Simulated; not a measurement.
The calculation's input:

```
crystal:
  periodic: [false, false, false]
  atoms:
    - {symbol: C, position_ang: [0.588829, 2.982481, 0.418629]}
    - {symbol: N, position_ang: [0.580219, 1.866658, -0.501258]}
    - {symbol: In, position_ang: [-0.000566, -0.000587, -0.000639]}
    - {symbol: N, position_ang: [0.103357, -1.473924, -1.376382]}
    - {symbol: C, position_ang: [0.884829, -1.389997, -2.590308]}
    - {symbol: N, position_ang: [-1.082588, -0.284946, 1.679313]}
    - {symbol: C, position_ang: [-1.511422, -1.582004, 2.153596]}
    - {symbol: H, position_ang: [1.496434, 3.060562, 1.035476]}
    - {symbol: H, position_ang: [0.474759, 3.934803, -0.114119]}
    - {symbol: H, position_ang: [-0.260181, 2.909478, 1.104201]}
    - {symbol: H, position_ang: [1.301292, 1.946197, -1.201390]}
    - {symbol: H, position_ang: [0.031500, -2.420107, -1.035748]}
    - {symbol: H, position_ang: [0.863971, -0.368101, -2.979475]}
    - {symbol: H, position_ang: [1.942405, -1.670146, -2.474544]}
    - {symbol: H, position_ang: [0.463376, -2.028699, -3.376553]}
    - {symbol: H, position_ang: [-0.927198, 0.363563, 2.435433]}
    - {symbol: H, position_ang: [-1.756470, -2.228643, 1.306284]}
    - {symbol: H, position_ang: [-0.766942, -2.115881, 2.762730]}
    - {symbol: H, position_ang: [-2.425625, -1.500708, 2.754763]}
basis:
  gaussian: {orbitals: def2-TZVPP}
hamiltonian: {xc: pbe0, dispersion: d4}
output: {orbitals: {seedname: orbitals}}
```

Command:

```sh
dft run in.yaml --threads 2 --pin off --events-out ev --progress --plain --max-ram 22528MiB --backend cuda --devices 0, --max-vram 18GiB
```

Geometry: PBE0-D4/def2-TZVP; core potentials replace the inner electrons of In.

The calculation used RKS PBE0-D4/def2-TZVPP.

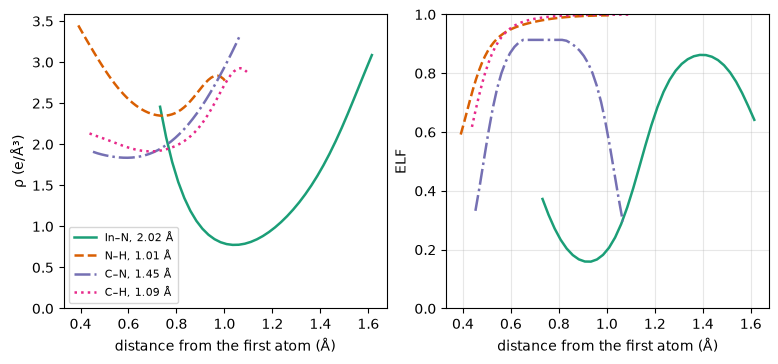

C₃H₁₂InN₃ (SMILES C[NH][In]([NH]C)[NH]C). Electron density and electron localisation function along straight lines between neighbouring atoms. The curves leave out the atomic cores.

Q: Compare the contacts.

A: In–N (2.02 Å): ρ at the midpoint is about 0.78 e/Å³; the ELF peaks at about 0.85 in the valence shell of N, 0.6 Å from its nucleus, and drops to about 0.15 between the two atoms.
N–H (1.01 Å): ρ is about 2.9 e/Å³ halfway; the ELF climbs to about 1 towards the hydrogen, as it does in any bond to H: a covalent bond by its length.
C–N (1.45 Å): ρ is about 1.9 e/Å³ halfway; the ELF peaks at about 0.90 between the atoms, as expected for a shared electron pair.
C–H (1.09 Å): ρ at the midpoint is about 2 e/Å³; the ELF climbs to about 1 towards the hydrogen (an ordinary covalent bond to hydrogen).

Cost: the PBE0-D4/def2-TZVPP single point behind this (19 atoms in its input) took 2.3 s on one NVIDIA H100 GPU, with 2 threads of AMD EPYC 7R13. The host and GPU were shared, and the program was a development build.
